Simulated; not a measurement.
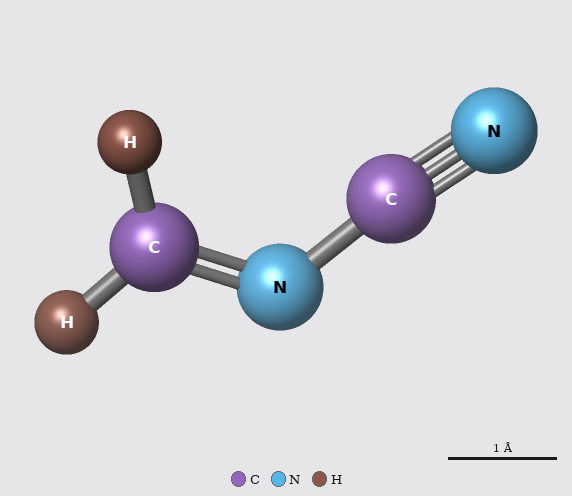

The structure as it stands in the input.

Input file:

```yaml
crystal:
  periodic: [false, false, false]
  atoms:
    - {symbol: C, position_ang: [-0.380809, 0.834407, -0.193571]}
    - {symbol: N, position_ang: [-0.552531, -0.423101, -0.196859]}
    - {symbol: C, position_ang: [0.426300, -1.233841, 0.208420]}
    - {symbol: N, position_ang: [1.207486, -2.018677, 0.538860]}
    - {symbol: H, position_ang: [0.544420, 1.316762, 0.128228]}
    - {symbol: H, position_ang: [-1.202766, 1.460450, -0.531278]}
basis:
  gaussian: {orbitals: "6-31G*"}
hamiltonian: {xc: {name: BLYP}}
md: {timestep: 0.5 fs, n_steps: 20, ensemble: nvt_nose_hoover, temperature: 500, initial_velocities: maxwell_boltzmann, seed: 722}
```

It was started with:

```sh
dft run in.yaml --threads 2 --pin off --events-out ev --progress --plain --max-ram 4352MiB
```

Result (its end):

```
mean field -5083.33771284 eV, -186.8092153367 hartree, gradient 1.7e-5 eV, S^2 0.000000; 1 other end points of the search recorded, 0 dependent functions left out
the calculation of the forces begins
reference -5083.33793762 eV, -186.8092235972 hartree; 14, 14 occupied and 50, 50 virtual orbitals, 766 factors
md step    20: t =    10.00 fs  T =   419.7 K  F+E_penalty+E_count = -5083.33771284 eV  E_kin = 0.216995 eV  conserved = -5083.12108700 eV  (50 SCF iters)
Total energy: -5083.33793762 eV, -186.8092235972 hartree
Atom 0 at    -0.396539     0.883163    -0.179189 Å, force     0.797141    -1.380543    -0.377491 eV/Å
Atom 1 at    -0.547862    -0.419336    -0.188402 Å, force    -0.709465     1.047602    -0.212369 eV/Å
Atom 2 at     0.408264    -1.283337     0.132552 Å, force     1.732910    -0.516276     1.245625 eV/Å
Atom 3 at     1.232002    -2.027168     0.589434 Å, force    -1.164964     0.645873    -0.875018 eV/Å
Atom 4 at     0.589584     1.370798    -0.010867 Å, force    -0.398660    -0.049910     0.129970 eV/Å
Atom 5 at    -1.251129     1.480919    -0.479815 Å, force    -0.256961     0.253254     0.089283 eV/Å
Dipole moment:    -0.261792     0.792435    -0.180345 e Å
```

The run converged.

Timing: the calculation behind this (6 atoms in its input) took 14 s on 2 threads of Arm Neoverse V2. The host was shared with other jobs. The program was a development build.
